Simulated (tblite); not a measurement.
## Frequency calculation, with input and output: C₃H₈Ge (charge +1)

C₃H₈Ge, charge +1, multiplicity 2, computed with GFN2-xTB harmonic vibrations, gas phase (tblite 0.8.0).

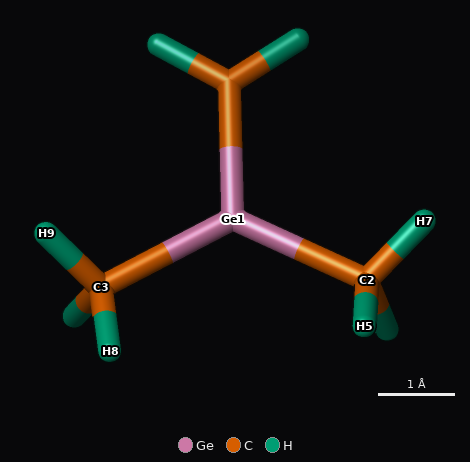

*The input geometry (stick view, seen at a tilt; atoms are numbered from 1 in the order of the input). Sticks mark near contacts.*

Bond lengths as drawn: C–Ge 1.92 to 1.98 Å and C–H 1.08 to 1.09 Å.

The input:
```
{"job": {"kind": "ir", "xc": "GFN2-xTB", "basis": "xTB"}, "charge": 1, "multiplicity": 2}
Ge    -1.495170    -0.147002     0.195136
C     -1.590757    -1.352169    -1.367191
C     -1.231939    -0.727123     2.065601
C     -1.707614     1.733415    -0.114732
H     -0.860933    -2.156057    -1.263279
H     -2.586362    -1.796994    -1.417839
H     -1.402921    -0.795446    -2.285977
H     -0.783078    -1.720324     2.095682
H     -0.593041    -0.013877     2.588759
H     -2.199622    -0.761507     2.569775
H     -1.677337     2.451337     0.693971
H     -1.860624     2.138710    -1.105941
```

The first line tells a small driver script what to run in tblite; the rest is the geometry in Å.

Run on 1 CPU thread, shared host.

Launched with:
```bash
OMP_NUM_THREADS=1 python <driver script> task.json out
```

What the program printed:
```
mode    cm-1     km/mol
  1     -36.8      0.12
  2      16.4      0.05
  3     137.3      0.81
  4     138.3      0.66
  5     146.3      0.03
  6     156.8      1.51
  7     511.7      1.76
  8     572.0     62.51
  9     587.7     26.27
 10     649.1     26.81
 11     659.4     41.66
 12     691.8      2.25
 13     748.7     86.10
 14     767.5     86.97
 15     802.3    103.42
 16    1259.0     20.27
 17    1263.1     13.35
 18    1282.4      0.59
 19    1361.2      5.26
 20    1367.2     15.40
 21    1371.1      9.00
 22    1373.9     22.44
 23    2965.3     14.25
 24    2968.0      6.96
 25    2970.4      8.00
 26    2974.0      7.27
 27    2984.0      0.06
 28    2987.0      1.64
 29    3018.5     21.25
 30    3067.9      4.74
ZPE 238.267  H(298)-E 263.026  G(298)-E 150.338 kJ/mol  S 377.96 J/(mol K)
```

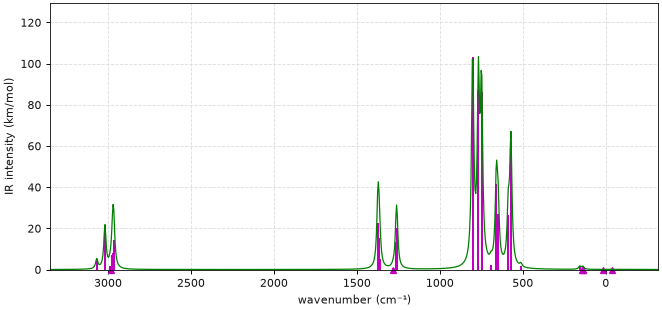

*Harmonic infrared spectrum, unscaled: sticks (degenerate modes added up, dark ones marked on the axis) with a Lorentzian envelope of 16 cm⁻¹ full width, scaled to the tallest stick; imaginary modes are drawn at negative wavenumbers.*

30 modes from 37i to 3068 cm⁻¹, 1 imaginary beyond 8i (37i cm⁻¹): not a clean minimum; so soft a mode can be a shallow saddle, an incomplete relaxation or noise of the force constants. The strongest line is at 802 cm⁻¹ (103 km/mol).

Summary:

| quantity | value |
| --- | --- |
| outcome | converged |
| total energy | −323.5390 eV |
| zero-point energy | 56.9470 kcal/mol |
| wall time | 0.54 s |
| peak memory | 0.73 GiB |

Hardware used: one thread of Arm Neoverse N1. The machine was shared with other jobs.
